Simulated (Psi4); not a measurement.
**MP3/def2-SVP run of C2H2Cl2F2 (1,1-dichloro-2,2-difluoroethane)**

What is the vertical singlet–triplet gap of C2H2Cl2F2 (1,1-dichloro-2,2-difluoroethane) at MP3/def2-SVP? 

The results are computed with Psi4 1.11.

## Step 1: The molecule

C2H2Cl2F2: 8 atoms, total charge 0, spin state singlet. SMILES: `FC(F)C(Cl)Cl`. The coordinates come from a PBE0-D4/def2-TZVP relaxation. This is one conformer, not always the lowest.

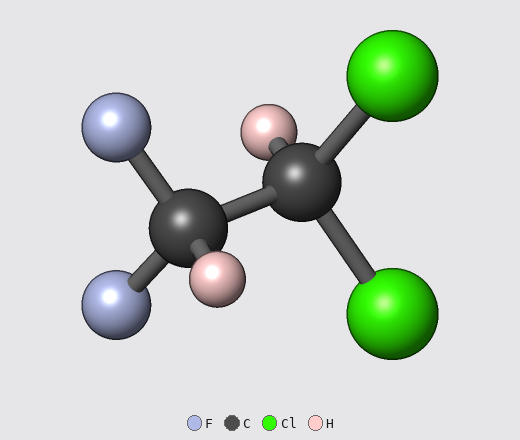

The structure, seen from a chosen angle (fluorine light blue, carbon dark grey, chlorine green, hydrogen pink).

## Step 2: The energy at MP3/def2-SVP

The input, c2h2cl2f2.dat:

```
memory 2200 mb

molecule molecule1 {
  0 1
  F      0.408370    -1.137320     1.314790
  C      0.672870    -0.311460     0.282290
  F      1.286580    -1.040250    -0.671770
  C     -0.639670     0.230610    -0.271540
  Cl    -0.309580     1.248420    -1.669870
  Cl    -1.486960     1.117430     0.991650
  H      1.340900     0.487530     0.616660
  H     -1.272520    -0.594960    -0.592210
  units angstrom
  symmetry c1
}

set {
  basis def2-SVP
  puream true
  e_convergence 1e-09
  d_convergence 1e-08
  scf_type pk
  num_frozen_docc 14
  mp_type conv
}

e_tot, wfn = energy("mp3", return_wfn=True)
```

Command:

```console
$ psi4 -n 1 c2h2cl2f2.dat c2h2cl2f2.out
```

c2h2cl2f2.out:

```text
[...]
  Running in c1 symmetry.
[...]
  Nuclear repulsion =  380.494885379981667
[...]
  Multiplicity = 1
[...]
  Nalpha       = 33
  Nbeta        = 33
[...]
    Number of basis functions: 102
[...]
   @RHF iter   1: -1194.16958195532561   -2.47952e-01   4.05440e-03 ADIIS/DIIS
[...]
   @RHF iter  11: -1194.25192347654479   -1.63709e-11   8.57463e-09 DIIS
[...]
    Orbital Energies [Eh]
    ---------------------
    Doubly Occupied:
       1A   -104.819646     2A   -104.819608     3A    -26.324086
       4A    -26.324056     5A    -11.441216     6A    -11.381894
       7A    -10.583740     8A    -10.583725     9A     -8.058749
      10A     -8.058733    11A     -8.054973    12A     -8.054963
      13A     -8.054905    14A     -8.054897    15A     -1.667355
      16A     -1.598754    17A     -1.222998    18A     -1.112571
      19A     -1.008791    20A     -0.885538    21A     -0.809100
      22A     -0.785496    23A     -0.759948    24A     -0.691038
      25A     -0.679243    26A     -0.653848    27A     -0.619445
      28A     -0.598012    29A     -0.572083    30A     -0.487077
      31A     -0.486595    32A     -0.461558    33A     -0.457118
[...]
  @RHF Final Energy: -1194.25192347654479
   => Energetics <=
    Nuclear Repulsion Energy =            380.4948853799816675
    One-Electron Energy =               -2409.1501018014414512
    Two-Electron Energy =                 834.4032929449149378
    Total Energy =                      -1194.2519234765447891
[...]
 Multipole Moments:
 ------------------------------------------------------------------------------------
     Multipole            Electronic (a.u.)      Nuclear  (a.u.)        Total (a.u.)
 ------------------------------------------------------------------------------------
 L = 1.  Multiply by 2.5417464519 to convert [e a0] to [Debye]
 Dipole X            :          0.2330130           -0.3050282           -0.0720152
 Dipole Y            :         -0.1621590            0.3418579            0.1796988
 Dipole Z            :          0.0957259           -0.1188945           -0.0231687
 Magnitude           :                                                    0.1949735
[...]
	SCS-MP2 Total Energy (a.u.)        : -1195.12870018209992
	SOS-MP2 Total Energy (a.u.)        : -1195.11418676556877
[...]
	SOS-PI-MP2 Total Energy (a.u.)     : -1195.18051471087847
[...]
	MP2 Total Energy (a.u.)            : -1195.15772701516198
[...]
	SCS-MP3 Total Energy (a.u.)        : -1195.13678564231714
[...]
	MP3 Total Energy (a.u.)            : -1195.19006885603130
[...]
```

Run time: 28 s. Hardware: 1 thread of AMD EPYC 7R43 (Zen 3), shared host; peak memory 0.78 GiB.

## Step 3: The triplet, same level

The input, job.inp:

```
memory 2200 mb

molecule {
  0 3
  F      0.408370    -1.137320     1.314790
  C      0.672870    -0.311460     0.282290
  F      1.286580    -1.040250    -0.671770
  C     -0.639670     0.230610    -0.271540
  Cl    -0.309580     1.248420    -1.669870
  Cl    -1.486960     1.117430     0.991650
  H      1.340900     0.487530     0.616660
  H     -1.272520    -0.594960    -0.592210
  units angstrom
  symmetry c1
}

set {
  basis def2-SVP
  reference uhf
  puream true
  e_convergence 1e-09
  d_convergence 1e-08
  scf_type pk
  num_frozen_docc 14
  maxiter 100
  mp_type conv
}

energy_value = energy('mp3')
```

Command:

```console
$ psi4 -n 1 job.inp job.out
```

job.out:

```text
[...]
  Running in c1 symmetry.
[...]
  Nuclear repulsion =  380.494885379981667
[...]
  Multiplicity = 3
[...]
  Nalpha       = 34
  Nbeta        = 32
[...]
    Number of basis functions: 102
[...]
   @UHF iter   1: -1193.81659808277072    1.05031e-01   3.83823e-03 ADIIS/DIIS
[...]
   @UHF iter  50: -1193.91103057396595   -5.45697e-12   5.37736e-09 DIIS
[...]
   @S^2 Observed:                2.022225528E+00
[...]
    Orbital Energies [Eh]
    ---------------------
    Alpha Occupied:
       1A   -104.838226     2A   -104.837817     3A    -26.304332
       4A    -26.304302     5A    -11.430354     6A    -11.308835
       7A    -10.602689     8A    -10.602291     9A     -8.082530
      10A     -8.082106    11A     -8.076752    12A     -8.076370
      13A     -8.070515    14A     -8.070120    15A     -1.650228
      16A     -1.582144    17A     -1.240130    18A     -1.153826
      19A     -1.010993    20A     -0.888858    21A     -0.794613
      22A     -0.777359    23A     -0.751553    24A     -0.682615
      25A     -0.675078    26A     -0.651927    27A     -0.632524
      28A     -0.619597    29A     -0.565644    30A     -0.535754
      31A     -0.517796    32A     -0.491420    33A     -0.477745
      34A     -0.147047
[...]
  @UHF Final Energy: -1193.91103057396595
   => Energetics <=
    Nuclear Repulsion Energy =            380.4948853799816675
    One-Electron Energy =               -2409.2284990771659068
    Two-Electron Energy =                 834.8225831232182372
    Total Energy =                      -1193.9110305739659452
  UHF NO Occupations:
  HONO-2 :   32  A 1.9956561
  HONO-1 :   33  A 1.0000000
[...]
 Multipole Moments:
 ------------------------------------------------------------------------------------
     Multipole            Electronic (a.u.)      Nuclear  (a.u.)        Total (a.u.)
 ------------------------------------------------------------------------------------
 L = 1.  Multiply by 2.5417464519 to convert [e a0] to [Debye]
 Dipole X            :          0.0918811           -0.3050282           -0.2131471
 Dipole Y            :          0.1263080            0.3418579            0.4681658
 Dipole Z            :          0.0507461           -0.1188945           -0.0681484
 Magnitude           :                                                    0.5188980
[...]
	SCS-MP2 Total Energy (a.u.)        : -1194.80989151396534
	SOS-MP2 Total Energy (a.u.)        : -1194.79155454863712
[...]
	SOS-PI-MP2 Total Energy (a.u.)     : -1194.85928716207331
[...]
	MP2 Total Energy (a.u.)            : -1194.84656544462223
[...]
	SCS-MP3 Total Energy (a.u.)        : -1194.81701636655816
[...]
	MP3 Total Energy (a.u.)            : -1194.87506485499330
[...]
```

It took 61 s on 1 thread of AMD EPYC 7R43 (Zen 3), shared host; peak memory 0.79 GiB.

## Step 4: What came out

Level: MP3/def2-SVP, 14 core orbitals frozen.

| quantity | value |
| --- | --- |
| singlet: total energy | -1195.19007 Eh |
| singlet: HOMO energy (Hartree–Fock orbitals) | -12.44 eV |
| singlet: LUMO energy (Hartree–Fock orbitals) | 4.59 eV |
| singlet: HOMO–LUMO gap (Hartree–Fock orbitals) | 17.03 eV |
| singlet: correlation energy (14 core orbitals frozen) | -938.1 mEh |
| triplet: total energy | -1194.87506 Eh |
| triplet: HOMO energy (Hartree–Fock orbitals) (highest over α and β) | -4.00 eV |
| triplet: correlation energy (14 core orbitals frozen) | -964.0 mEh |
| triplet: ⟨S²⟩ of the reference determinant | 2.022 |
| vertical energy of the triplet above the singlet | 8.572 eV |

In words: At this shape the triplet lies 8.57 eV (827 kJ/mol) above the singlet.
